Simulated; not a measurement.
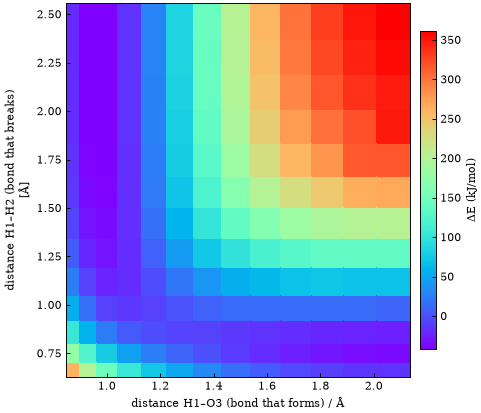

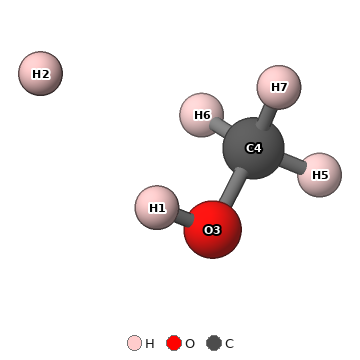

Energy landscape of the reacting system CH5O (fragments H₂ + CH₃O where the first distance is long, CH₄O + H where the second is long), spin multiplicity 2. First axis: distance H1–O3 (bond that forms). Second axis: distance H1–H2 (bond that breaks). Relaxed at each point: all other coordinates. The scan uses a 13 × 13 grid. Points are written as (first, second). All energies are given in kJ/mol relative to a guessed transition structure relaxed with its forming and breaking bonds held. Energies and slopes of some neighbouring points disagree (a jump in structure or state, or too coarse a mesh). In part of the range the unrestricted reference is strongly spin-contaminated. Level of theory: UKS PBE0-D4/def2-SVP.

The picture shows one coloured cell a grid point. The second picture is the structure at the lowest point.

> Where are the lowest and the highest points?

The lowest grid point is at (0.927 Å, 2.466 Å), −42 kJ/mol from a guessed transition structure relaxed with its forming and breaking bonds held. It lies in a valley that leaves the map towards separated partners. The energy also falls towards the edge at (2.073 Å, 0.747 Å) (6 kJ/mol above the lowest), where a further well may lie outside the range. The highest grid point, (2.073 Å, 2.466 Å), lies 404 kJ/mol above the lowest.

Each point was launched as `dft run input.yaml --threads 1 --pin off --max-ram 2560MiB --backend cpu --events-out ev --progress --plain --runs-dir out`. Time for the 169 points that were run: 30 min on 1 thread of Arm Neoverse V2, on a shared host.
